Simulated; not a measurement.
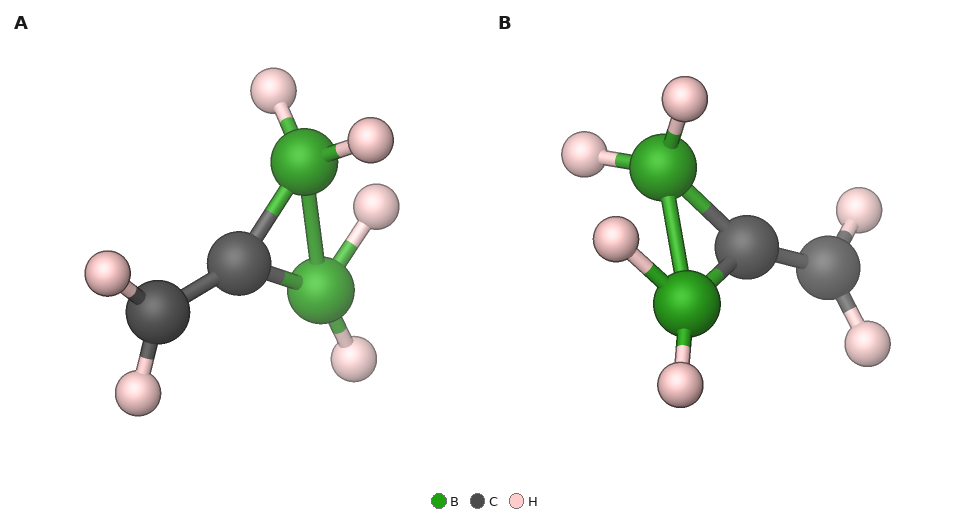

Distant atoms are faded towards the background colour. The computed structure is the end point of a PBE-D4/def2-SVP optimisation. No frequency run is at hand to confirm it as a minimum.

Question: Can A be turned into B by a rotation alone?

Answer: Yes. They are the same structure, C2H6B2, seen from two directions. With point group Cs it is achiral, so its mirror image would be the same too.

Run time: the calculation behind this (10 atoms in its input) took 28 s on 2 threads of Intel Xeon 6975P-C. The host was shared, and the program was a development build.
